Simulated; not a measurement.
# Electrostatic potential of RhI₃ bilayer

RhI₃ bilayer between vacuum on both sides (PBE-D3(BJ), 6 × 6 k-points in the plane). The curve is the electrostatic potential energy of an electron, averaged over planes parallel to the surface; zero is the valence edge.

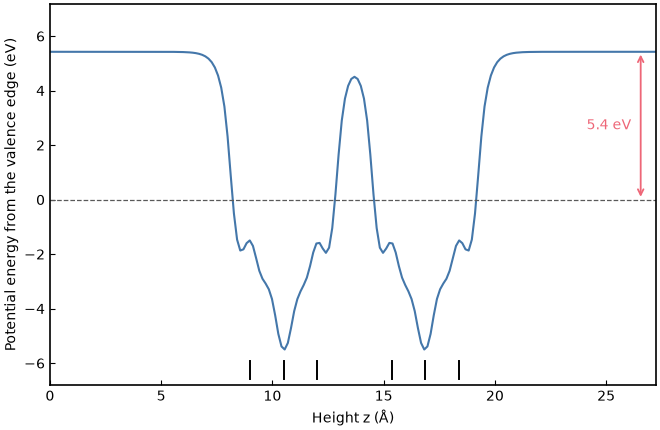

Away from the layers the potential is flat, and its height above the valence edge is the ionisation energy: 5.4 eV on both faces. The ticks at the foot mark the six atomic layers, 9.4 Å from the first to the last. Near the atoms the curve depends on how their cores are smoothed; only its flat parts count here. PBE puts the valence edge too high as a rule, so measured ionisation energies tend to be larger. Whether such a sheet can be made isn't tested here.

Unless a measurement is named, the values are calculated.

The run (SCF, bands and DOS, PBE-D3(BJ), RhI3, 16 atoms, k-mesh 6×6×1, cutoff 420 eV) took 1.8 min on 8 threads of AMD EPYC 7B13 (Zen 3), shared host.
